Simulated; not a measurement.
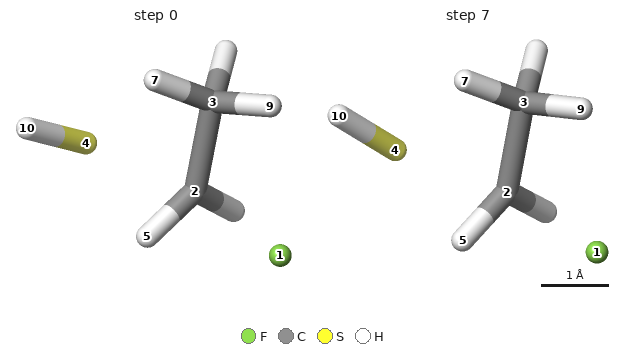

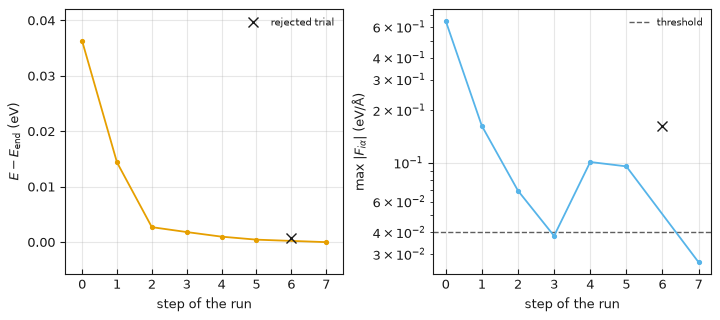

First and last geometry of a constrained relaxation of C2H6FS (charge −1), with the history of the run. A stick model, seen at a tilt.

The reaction that was planned forms C2–S4 and breaks F1–C2 (atoms numbered from 1 in input order).

These are results of RKS PBE0-D4/def2-SVPD, not measurements.

The input:
```yaml
crystal:
  periodic: [false, false, false]
  atoms:
    - {symbol: F, position_ang: [-0.938000, -2.101900, -0.023700]}
    - {symbol: C, position_ang: [-0.286400, -0.378800, 0.446400]}
    - {symbol: C, position_ang: [-0.087200, 0.105600, -0.958800]}
    - {symbol: S, position_ang: [0.459800, 1.515800, 1.483100]}
    - {symbol: H, position_ang: [0.483600, -0.914500, 0.963000]}
    - {symbol: H, position_ang: [-1.231400, -0.234300, 0.930700]}
    - {symbol: H, position_ang: [0.973000, 0.225500, -1.180000]}
    - {symbol: H, position_ang: [-0.584900, 1.063400, -1.103900]}
    - {symbol: H, position_ang: [-0.507400, -0.612300, -1.662200]}
    - {symbol: H, position_ang: [1.718900, 1.331600, 1.105300]}
basis:
  gaussian: {orbitals: def2-SVPD}
total_charge: -1
hamiltonian: {xc: pbe0, dispersion: d4}
relax: {f_tol: 0.04, max_steps: 150, escape_saddle: false, constraints: [{distance: [1, 3]}, {distance: [0, 1]}]}
```

Command:
```bash
dft run in.yaml --threads 4 --pin off --events-out ev --progress --plain --max-ram 9574MiB
```

What do the curves and the structures tell?

Answer. It converged. The energy falls by 0.036 eV in 6 accepted moves (7 points after the start). The largest force component left free by the constraints goes from 0.65 to 0.027 eV/Å. The line search rejected the trial step at point 6 of the run, counted from 0. The forces were under the threshold at step 3 (counted from 0), but the run went on from there. The largest move after the best rigid fit is that of H10, 0.20 Å. Largest moves by element: H 0.20 Å, S 0.11 Å, F 0.09 Å, C 0.02 Å. Some distances before and after: S4–H10 1.327 → 1.353 Å, C2–H5 1.071 → 1.081 Å, C3–H7 1.090 → 1.099 Å. Cost: 16 s on 4 threads of Arm Neoverse V1, with other jobs on the host.
